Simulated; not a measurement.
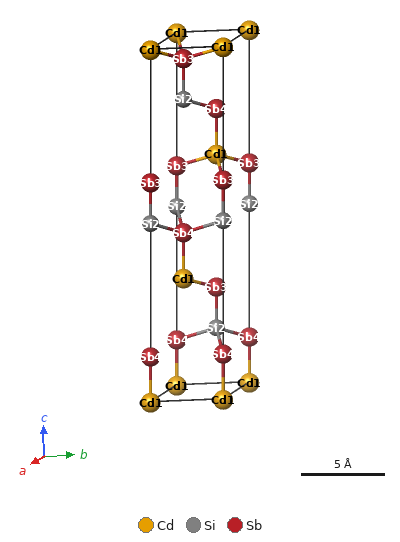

Figure 1. The structure as given in the input (ball-and-stick view of the cell 3 times as large as that of the calculation, set on its symmetry axes, seen slightly off an axis; atoms are numbered from 1 in the order of the input). An atom can appear more than once, as a periodic image. Near neighbours in the periodic cell (some may lie outside the picture): Cd has 4 Sb at 2.72 to 2.85 Å; Si has 4 Sb at 2.53 to 2.74 Å; Sb has 3 Cd at 2.72 Å and 1 Si at 2.53 Å; Sb has 1 Cd at 2.85 Å and 3 Si at 2.74 Å.

# Single-point calculation of CdSb$_{2}$Si

CdSb$_{2}$Si (R3m, 4 atoms in the cell), computed with DFT, PBE, plane waves, PAW, no spin polarisation.

The structure was built on a prototype by a generator; it need not be a known phase. The geometry comes from this level: r2SCAN. It belongs to a series of runs on one base structure; here: scf.occupations = methfessel_paxton 0.05. Figures and captions count atoms from 1; the log counts them from 0 in places.

Input file:
```yaml
crystal:
  lattice:
    - [2.2150481165, 1.2788586264, 7.3078419884]
    - [-2.2150481165, 1.2788586264, 7.3078419884]
    - [0.0, -2.5577172527, 7.3078419885]
  atoms:
    - { symbol: Cd, position: [1.0031207479, 0.0031207479, 0.0031207479] }
    - { symbol: Si, position: [0.4946239112, 0.4946239112, 0.4946239112] }
    - { symbol: Sb, position: [0.3792446068, 0.3792446068, 0.3792446068] }
    - { symbol: Sb, position: [0.8730107339, 0.8730107339, 0.8730107339] }
kpoints:
  mp_grid: { grid: [6, 6, 6] }
hamiltonian:
  xc: pbe
scf:
  occupations: { method: methfessel_paxton, width: 0.05 }
  n_extra_bands: 5
output:
  forces: true
  stress: true
  eigenvalues: true
```

Run on 4 threads of Arm Neoverse N1, 112 GiB of memory available, shared host.

Command:
```bash
dft run input.yaml --threads 4 --pin off --max-ram 3686MiB --backend cpu --events-out ev --progress --plain --runs-dir out
```

The program's output:
```
basis.fft_grid_basis auto: the FFT boxes are laid along the combinations [[1, 0, -1], [0, 1, -1], [0, 0, 1]] of the cell's own vectors, 4.430, 4.430 and 7.743 Å long. The dense box has 30×30×54 points. Along the cell's own vectors, as sized, it would have 54×54×54, 3.24 times as many. Of the 6 symmetry operations that the crystal satisfies within crystal.symmetry.tolerance (time reversal apart; of a slab, those that keep its plane) the dense box along the cell's own vectors carries 6, and the one as laid loses 4 of those. basis.fft_grid_basis: typed keeps the cell's own vectors: state it where this run's energies or levels are differenced outside the engine with another run's, or held beside a run that keeps those vectors.
scf.n_extra_bands = 5 over 27 filled bands (N_el = 54.0): the run solves 32 bands
Engine: dft, aarch64-unknown-linux-gnu
Pseudopotentials: kind: paw
Pseudopotential: Cd, paw, valence charge 20, recommended cutoff 420 eV (normal), Cd.paw
Pseudopotential: Si, paw, valence charge 4, recommended cutoff 420 eV (normal), Si.paw
Pseudopotential: Sb, paw, valence charge 15, recommended cutoff 420 eV (normal), Sb.paw
Functional definition: PBE
  parameter kappa = 0.804
  parameter beta = 0.06672455060314922
  exchange = pbe_x(kappa = kappa, mu = beta*pi^2/3)
  correlation = pbe_c(beta = beta)
Crystal: 4 atoms, lattice volume = 124.207 Å³
Basis set: ecut = 420 eV, 2437 PW (Γ), FFT grids on a1−a3, a2−a3, a3, exchange–correlation on 60×60×108 points (8 copies of the dense FFT grid, shifted against one another)
Bands: 32, of which v1, the nominal top of the filled ones, is band 27 counted from 1 (26 counted from 0)
Symmetry: 6 space group operations
Space group: R3m (ITA 160), of the structure as read, at distance tolerance 5.0e-5 Å
k-points: 32 of 216 (time reversal used)
Non-local potential: Cd, projectors of the file, l = 0: 3, l = 1: 2, l = 2: 2, l = 3: 1
Non-local potential: Si, projectors of the file, l = 0: 2, l = 1: 2, l = 2: 2
Non-local potential: Sb, projectors of the file, l = 0: 2, l = 1: 2, l = 2: 2, l = 3: 2
PAW form: soft (Blöchl's): semilocal exchange-correlation on the pseudo side does not see the compensation charge
PAW one-centre angular grid: Cd, 590 points (default); XC on 64 Gauss nodes
PAW one-centre angular grid: Si, 110 points (default); XC on 64 Gauss nodes
PAW one-centre angular grid: Sb, 590 points (default); XC on 64 Gauss nodes
Initial density: superposition of atomic densities (neutral atoms: chi_scale 0, normalization atom), corrected by the library's trained network
Initial wavefunctions: pseudopotential atomic-orbital guess
Functional: x = pbe(κ = 0.804, μ = 0.2195149727645171), c = pbe(β = 0.06672455060314922)
SCF iter   1: F=—  HF=-21858.566257 eV  |F-HF|=—  |Δ(HF+E_count)|=         —  Δρ=1.88e-3  dr2=1.96e-2  ethr=1.77e-3  ⟨swp⟩=6.6  Hψ=4310  notcnv=0
preconditioner: auto → LDOS  [insulator: Δε(μ)=0.033 eV  Ē_g=8.920 eV  σ=0.050 eV  W_gap=0.52  n_scr=28 (ndim 8)  ℏωp=17.0 eV  f_vac=0.083  D(μ)=3.12/eV (n_scr^D=22)  ε∞_Penn≈4.6  β→1.0]
SCF iter   2: F=—  HF=-21858.564251 eV  |F-HF|=—  |Δ(HF+E_count)|=   2.01e-3  S|Δr|=    0.00e0  Δρ=1.18e-3  dr2=2.42e-3  ethr=3.63e-5  ⟨swp⟩=2.0  Hψ=2091  notcnv=0  defer=21
SCF iter   3: F=—  HF=-21858.564150 eV  |F-HF|=—  |Δ(HF+E_count)|=   1.01e-4  S|Δr|=    0.00e0  Δρ=7.33e-4  dr2=1.36e-3  ethr=4.47e-6  ⟨swp⟩=2.0  Hψ=1738  notcnv=0  defer=21
SCF iter   4: F=—  HF=-21858.563840 eV  |F-HF|=—  |Δ(HF+E_count)|=   3.10e-4  S|Δr|=    0.00e0  Δρ=1.82e-4  dr2=9.41e-5  ethr=2.51e-6  ⟨swp⟩=2.1  Hψ=1626  notcnv=0  defer=21
SCF iter   5: F=—  HF=-21858.563817 eV  |F-HF|=—  |Δ(HF+E_count)|=   2.20e-5  S|Δr|=    0.00e0  Δρ=7.79e-5  dr2=9.98e-6  ethr=1.74e-7  ⟨swp⟩=2.0  Hψ=1674  notcnv=0  defer=21
SCF iter   6: F=—  HF=-21858.563817 eV  |F-HF|=—  |Δ(HF+E_count)|=   5.33e-7  S|Δr|=    0.00e0  Δρ=2.37e-5  dr2=1.26e-6  ethr=1.85e-8  ⟨swp⟩=2.0  Hψ=1836  notcnv=0  defer=21
SCF iter   7: F=-21858.563817 eV  HF=-21858.563817 eV  |F-HF|=2.01e-8  |Δ(HF+E_count)|=   1.76e-7  S|Δr|=    0.00e0  Δρ=5.30e-6  dr2=6.43e-8  ethr=1.85e-10  ⟨swp⟩=7.6  Hψ=4837  notcnv=0
SCF 1 converged in 7 iterations: F = -21858.563817 eV  dr2 = 6.43e-8
  greatest PAW one-centre occupation: 1.000 electrons in one spin orbital (limit 2), on the Cd atom at site 0 (counted from 0), in its partial waves of l = 0
SCF converged after 7 iterations
Stability not checked: this state was not tested for a lower state beside it, because cold or Methfessel-Paxton smearing, or corrected tetrahedra, fill the levels in a way that the test cannot read (fill_not_monotonic; see scf.lower_state_search)
Free energy (F): -21858.563817 eV
Harris-Foulkes:  -21858.563817 eV  (|F-HF|=2.01e-8)
Internal energy: -21858.562940 eV  (E = F + TS)
E sigma→0 (E₀):  -21858.563598 eV
Entropy (-TS):   -0.000877 eV (-0.219 meV/atom)
Fermi energy:    7.641546 eV
--- Per-component energies (eV) ---
  E_band       = -918.840645
  E_kinetic    = 957.463981
  E_local      = -8355.396425  (includes V_loc(G=0)·N_el)
  E_nonlocal   = 783.612477
  E_hartree    = 3843.845544
  E_xc         = -507.909332
  E_vxc        = -459.714752  (∫ρ·V_xc dr)
  E_paw        = -13746.920872  (= ΣΔE_a)
  E_vpaw       = -1532.513854  (= ΣTr[D̂ρ^β])
  E_aug_tail   = 0.000017  (compensation charges beyond the density's cutoff)
  E_ewald      = -4833.258329
  E_smearing   = -0.000877  (= −TS)
  E_closure    = -0.000000  (closes the sum)
  Σ components = -21858.563817   (vs F -21858.563817, Δ=0.00e0)
--- Forces (eV/Å), atoms counted from 1 ---
  atom   1  Cd     0.00000000    -0.00000000    -0.07891977
  atom   2  Si     0.00000000     0.00000000     0.17643384
  atom   3  Sb    -0.00000000    -0.00000000    -0.06527039
  atom   4  Sb    -0.00000000    -0.00000000    -0.03226538
  max |Σ_I F_I| component: 2.17e-5 eV/Å
--- Stress (GPa, compression-positive) ---
        1.283522       0.000000      -0.000000
        0.000000       1.283522       0.000000
       -0.000000       0.000000       1.547683
  P = ⅓ Tr σ = 1.3716 GPa (13.716 kbar)
--- Band table (eV; the first three rows and the last of 32) ---
  k-point 0: bands = ["-95.0519", "-56.1053", "-56.1043", "-56.1043", "-21.6779", "-21.6779", "-21.6094", "-21.6094", "-21.5980", "-20.9460", "-20.9080", "-20.9080", "-20.8545", "-20.8545", "-3.8862", "-2.3537", "-1.1662", "-1.1662", "-0.9317", "-0.9317", "-0.7371", "1.2171", "5.6513", "5.6513", "6.2718", "7.1251", "8.1103", "8.1103", "9.2353", "9.3834", "9.3834", "10.5603"]
  k-point 1: bands = ["-95.0519", "-56.1053", "-56.1043", "-56.1043", "-21.6780", "-21.6770", "-21.6097", "-21.6094", "-21.5975", "-20.9457", "-20.9083", "-20.9080", "-20.8546", "-20.8538", "-3.6741", "-2.3054", "-1.1405", "-1.1315", "-0.9517", "-0.9317", "-0.6467", "1.2102", "4.1602", "5.3263", "6.1924", "6.7559", "7.6142", "7.8982", "9.4204", "9.9754", "10.0715", "11.1495"]
  k-point 2: bands = ["-95.0519", "-56.1053", "-56.1044", "-56.1043", "-21.6781", "-21.6752", "-21.6103", "-21.6096", "-21.5964", "-20.9451", "-20.9089", "-20.9079", "-20.8547", "-20.8525", "-3.1155", "-2.2346", "-1.0946", "-1.0797", "-0.9656", "-0.9240", "-0.4965", "0.9067", "3.5174", "4.4813", "4.8447", "5.5793", "6.9057", "8.0605", "10.1467", "10.7813", "11.2115", "11.4278"]
  k-point 31: bands = ["-95.0519", "-56.1053", "-56.1043", "-56.1043", "-21.6779", "-21.6779", "-21.6094", "-21.6094", "-21.5980", "-20.9461", "-20.9080", "-20.9080", "-20.8545", "-20.8545", "-3.7642", "-2.5269", "-1.1666", "-1.1666", "-1.1292", "-0.9313", "-0.9313", "2.7881", "4.2198", "5.7152", "5.7152", "6.9375", "7.7430", "7.7430", "9.7977", "9.7977", "10.2006", "11.7424"]
```

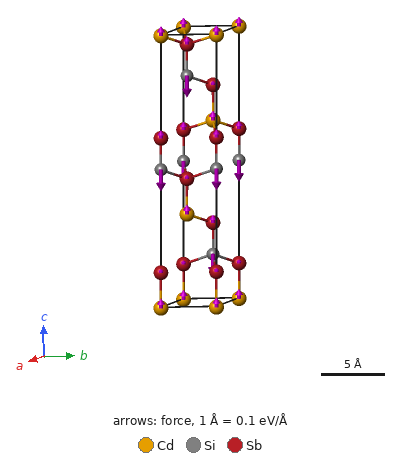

Figure 2. Forces on the atoms as pink arrows (ball-and-stick view of the cell 3 times as large as that of the calculation, set on its symmetry axes, seen slightly off an axis). The largest act on Si2 (0.18 eV/Å); Cd1 (0.08 eV/Å); Sb3 (0.07 eV/Å). Atoms are counted from 1 in the order of the input and aren't labelled in the picture. The geometry is not a stationary point of this energy.

Results in brief:

```json
{"quantity": "outcome", "value": "converged"}
{"quantity": "space group (tolerance 0.01 Å)", "value": "R3m (160)"}
{"quantity": "electrons treated", "value": "54"}
{"quantity": "free energy", "value": "−21858.5638 eV"}
{"quantity": "Fermi energy", "value": "7.642 eV"}
{"quantity": "band gap", "value": "none (metallic)"}
{"quantity": "pressure", "value": "1.37 GPa"}
{"quantity": "largest force (length of the vector)", "value": "0.176 eV/Å"}
{"quantity": "wall time", "value": "5.9 s (CPU time 22 s)"}
{"quantity": "peak memory", "value": "0.44 GiB"}
```

Notes:

Settings chosen away from the usual ones: scf.occupations = methfessel_paxton 0.05.
